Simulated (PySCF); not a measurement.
Consider C₈H₂₂Al₂ ((Me2Al-mu-Et)2).

Input

```
{"job": {"kind": "uv", "xc": "B3LYP", "basis": "def2-SVPD", "ip": false, "nstates": 15}, "charge": 0, "multiplicity": 1}
Al    -0.697661    -1.108875     0.233596
C      0.003848    -2.944883     0.169527
C     -2.582288    -0.787155     0.674354
C      0.484246     0.009043     1.657317
C     -0.274419     1.073207     2.453662
Al     1.147004     0.594686    -0.315546
C      2.853877    -0.311619    -0.679676
C      1.028388     2.551008    -0.403613
C     -0.329513    -0.187695    -1.688724
C     -1.412858     0.786649    -2.157798
H     -0.566995    -3.565274    -0.543280
H     -0.075133    -3.444986     1.150285
H      1.061760    -2.996134    -0.135409
H     -2.884677     0.271933     0.670809
H     -3.235603    -1.317766    -0.039874
H     -2.819130    -1.193718     1.672734
H      1.576472     0.154950     1.794668
H      0.388789    -0.973380     2.165104
H      0.061660     1.114915     3.502177
H     -0.135988     2.075834     2.024790
H     -1.355665     0.876073     2.463060
H      3.223780    -0.070643    -1.691696
H      2.796622    -1.410057    -0.611076
H      3.639376     0.016648     0.023085
H      0.023944     2.962462    -0.216782
H      1.348329     2.907118    -1.398063
H      1.712397     3.013280     0.328646
H      0.573456    -0.060082    -2.323102
H     -0.597666    -1.220232    -1.994781
H     -1.144016     1.829109    -1.935447
H     -2.374523     0.591297    -1.663079
H     -1.581943     0.716064    -3.244297
```

Run with:

```sh
OMP_NUM_THREADS=2 python probes_run.py task.json out
```

Geometry: PBE0-D3(BJ)/def2-SVP.

These are results of B3LYP/def2-SVPD, SCF density, gas phase (PySCF 2.14.0), not measurements.

**What can the converged electron density and electron localisation function tell about the bonding?**

C–Al (1.96 Å): the density is about 0.72 e/Å³ at the midpoint; the ELF peaks at about 0.95 between the atoms, as expected for a shared but strongly polarised pair.
Al–Al (2.57 Å): ρ is about 0.26 e/Å³ halfway; the ELF reaches about 0.55 near the midpoint.
C–H (1.10 Å): ρ at the midpoint is about 1.8 e/Å³; the ELF climbs to about 1 towards the hydrogen, as it does in any bond to H (an ordinary covalent bond to hydrogen).

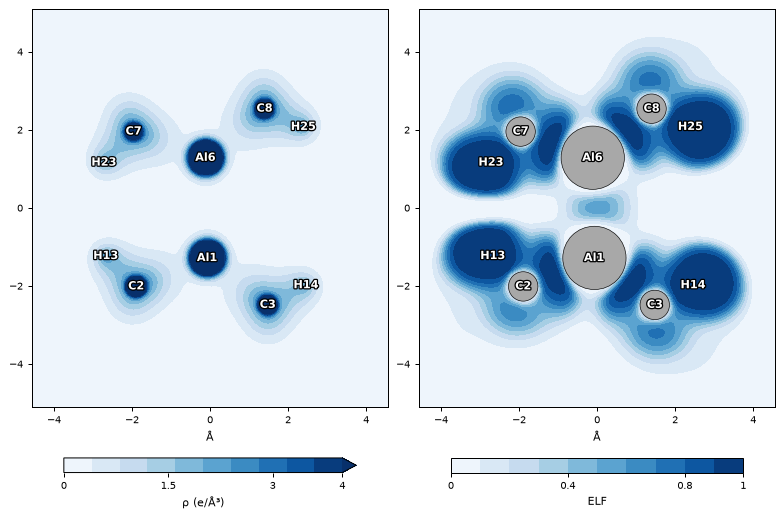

Computed electron density and electron localisation function on the plane of atoms Al1, C2 and H13, in this order. Grey discs cover the atomic cores in the ELF map. 

Timing: the TDDFT B3LYP/def2-SVPD run behind this (32 atoms in its input) took 3.8 min of wall time on 2 threads of AMD EPYC 7R43, with a peak memory of 2.3 GiB. The host was shared, so the time is rough.
